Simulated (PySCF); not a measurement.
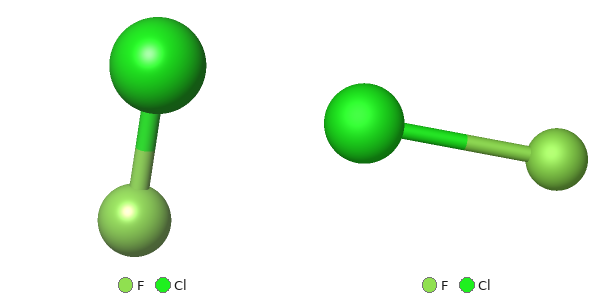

(Drawn from a calculation with PySCF.)

Two views of one molecule.

Which formula does it have?

ClF, 2 atoms: 1 chlorine and 1 fluorine.

Count the bonded pairs by element.

1 Cl–F.

What is its SMILES?

FCl

Give the symmetry (Schoenflies symbol).

C∞v.

Run time: the PBE0-D3(BJ)/def2-SVP geometry optimisation behind this needed 1.4 s (wall time) on one thread of Arm Neoverse V1. Shared host.
